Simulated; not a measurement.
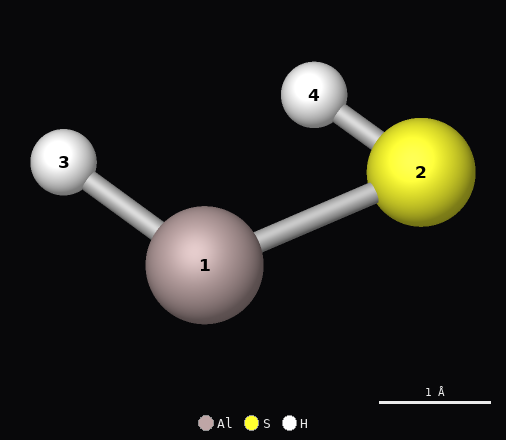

Figure made from data computed with an electronic-structure code.

The atoms are numbered. The species is neutral and a spin doublet. Geometry: moved along internal coordinates away from the minimum.

What are the angles S2–Al1–H3, Al1–S2–H4?

```json
{"angle": "S2–Al1–H3", "degrees": "116.6"}
{"angle": "Al1–S2–H4", "degrees": "63.1"}
```

The PBE-D4/def2-TZVPP run behind this (4 atoms in its input) needed 1.9 s of wall time on 2 threads (processor not recorded). The program was a development build.
